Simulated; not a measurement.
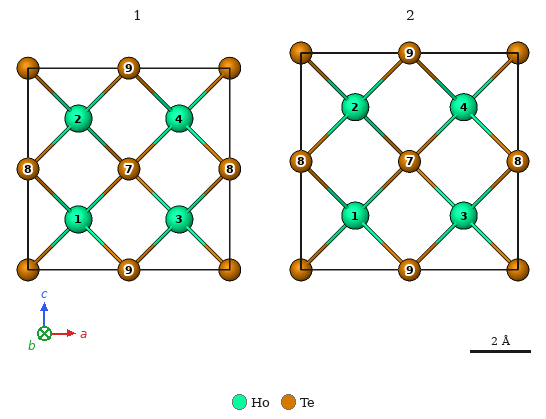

Two geometries of solid Ho₂Te₃ (a generated structure, set up in Pn-3m) (coarse preliminary run), drawn at one scale. One is the start of a relaxation, the other its converged end. Style: ball-and-stick. Shown: the cell of the calculation, along the b axis.

Computed with DFT PBE, scalar-relativistic, plane waves, PAW; 4f electrons in the core of a trivalent norm-conserving potential. (plane-wave cutoff 690 eV; k-point mesh 4 × 4 × 4; occupations gaussian; smearing width 0.1 eV; no spin polarisation; cell and atoms relaxed; force threshold 0.04 eV/Å; at most 70 steps)

> Which one is relaxed?

Structure 2 is the relaxed one. No atom moves by more than 0.005 Å relative to the cell. The volume changes by +24.3 %, with a = b = c 6.725 → 7.231 Å (+7.5 %). Among the contacts that change: Ho–Te 2.912 → 3.131 Å. The space group stays Pn-3m (No. 224). Over 3 accepted moves (4 points after the start) the energy falls by 269 meV per atom. All forces vanish by symmetry, so only the cell relaxes. The pressure goes from 14.01 to −0.01 GPa. At 1 point the geometry stayed and the basis and grid were re-selected for the new cell (energy shift of 1.7 meV per atom at most each time).

Run time: the PBE cell relaxation behind this (10 atoms in its input) took 3.1 min (wall time) on one thread of Intel Xeon at 2.7 GHz, with a peak memory of 1 GiB. Command: `dft run input.yaml --threads 1 --pin off --max-ram 2560MiB --backend cpu --events-out ev --progress --plain --runs-dir out`. The host was shared, so the time is rough. The program was a development build.
